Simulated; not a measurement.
```sh
dft run in.yaml --threads 2 --pin off --events-out ev --progress --plain --max-ram 4352MiB
```

```yaml
crystal:
  periodic: [false, false, false]
  atoms:
    - {symbol: C, position_ang: [-0.307756, 0.375385, -0.287271]}
    - {symbol: C, position_ang: [0.493594, -0.616511, 0.398257]}
    - {symbol: Si, position_ang: [1.420209, -1.753383, 1.228398]}
    - {symbol: H, position_ang: [-1.189543, -0.053380, -0.776523]}
    - {symbol: H, position_ang: [0.264870, 0.954544, -1.020235]}
    - {symbol: H, position_ang: [-0.681385, 1.093335, 0.457363]}
basis:
  gaussian: {orbitals: def2-TZVPP}
magnetization: {spin_polarized: true, initial_magnetization: 1}
hamiltonian: {xc: pbe0, dispersion: d4}
output: {orbitals: {seedname: orbitals}}
```

Describe the molecule in this file.

Formula C2H3Si. As SMILES it reads `CC#[Si]`. It has no ring. It is an open-shell species. Coordination: 1 C tetrahedral; 1 C linear.

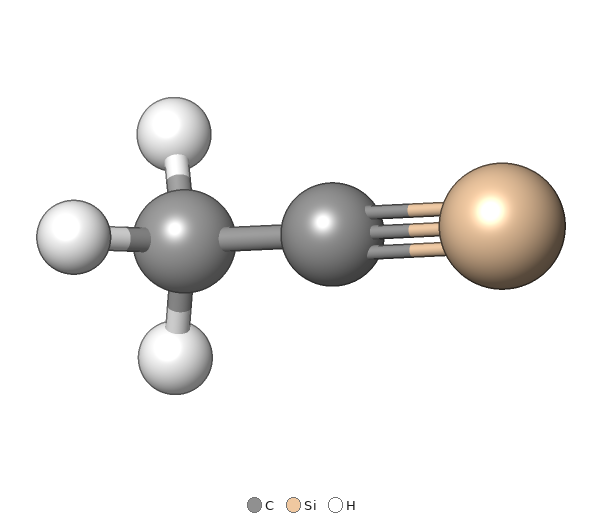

Cost: the PBE0-D4/def2-TZVPP run behind this (6 atoms in its input) took 10 s (wall time) on 2 threads of Intel Xeon Platinum 8259CL. The host was shared with other jobs. The program was a development build.
